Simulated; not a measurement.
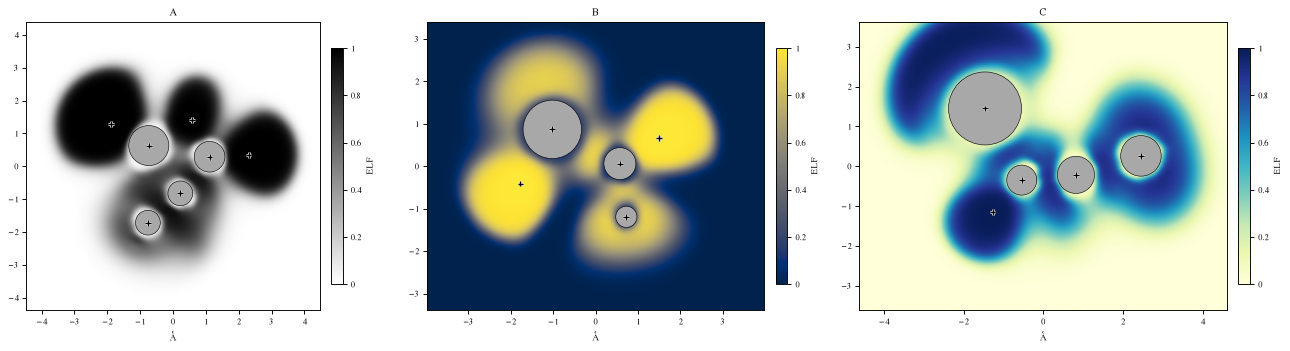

The ELF of 3 systems, each on a plane through atoms (crosses mark nuclei in the plane; grey discs cover the cores).

Level of theory: isolated molecule in a Gaussian basis; Kohn-Sham density functional theory, functional PBE0.

System 1: CHBClGa (SMILES Cl/B=[CH]\[Ga]), the molecular plane. Geometry: PBE0-D3(BJ)/def2-SVP.

```xyz
5

C    -1.0726    0.4095   -2.1810
B    -1.8433   -0.6619   -2.5416
Cl   -3.0369   -1.8300   -2.8528
Ga   -2.1599    1.8172   -1.2198
H    -0.0309    0.7205   -2.2662
```

System 2: CH2FSe (charge +1), the molecular plane. Geometry: PBE0-D3(BJ)/def2-SVP.

```json
{"atom": "C", "x (Å)": "-0.6802", "y (Å)": "0.4557", "z (Å)": "-0.0680"}
{"atom": "F", "x (Å)": "-0.5677", "y (Å)": "-0.3994", "z (Å)": "-0.9919"}
{"atom": "Se", "x (Å)": "0.5195", "y (Å)": "0.6703", "z (Å)": "1.2370"}
{"atom": "H", "x (Å)": "-1.5839", "y (Å)": "1.0873", "z (Å)": "-0.1026"}
{"atom": "H", "x (Å)": "1.4043", "y (Å)": "-0.4041", "z (Å)": "0.7273"}
```

System 3: C2H5BBe, the plane of atoms C1, Be4 and B3. Geometry: B3LYP-D3(BJ)/def2-SVP.

| atom | x (Å) | y (Å) | z (Å) |
| --- | --- | --- | --- |
| C | -0.6609 | 0.4702 | 1.3784 |
| C | 0.5923 | 0.6386 | 1.7925 |
| B | -2.0619 | 0.3148 | 1.1583 |
| Be | -1.4866 | 0.9041 | 2.8491 |
| H | -1.5237 | 1.3084 | 4.1147 |
| H | -2.7855 | 0.4349 | 2.1795 |
| H | -2.6873 | 0.1188 | 0.1552 |
| H | 1.0766 | 1.6255 | 1.8260 |
| H | 1.2257 | -0.2090 | 2.0946 |

Match each panel to its system.

Panel A is system 3, C2H5BBe: the plane holds C, B, Be and H. C–C (1.33 Å): the ELF peaks at about 0.90 between the atoms: a short, multiple covalent bond. Panel B is system 2, CH2FSe: the plane holds C, F, Se and H. C–F (1.26 Å): the ELF peaks at about 0.85 between the atoms; a shared but strongly polarised pair. Panel C is system 1, CHBClGa: the plane holds C, B, Cl, Ga and H. C–B (1.37 Å): the ELF peaks at about 0.90 between the atoms, as expected for localised, covalent bonding.

Time and hardware: 3 timed runs behind this (inputs of 5 to 9 atoms) needed 2.1 to 5.4 s of wall time each, on one thread of AMD EPYC 9R45 (Zen 5) or Arm Neoverse V2. Launch command: `dft run input.yaml --threads 1 --pin off --max-ram 2610MiB --events-out events.jsonl --progress --plain --runs-dir runs`. The hosts were shared with other jobs. The program was a development build.
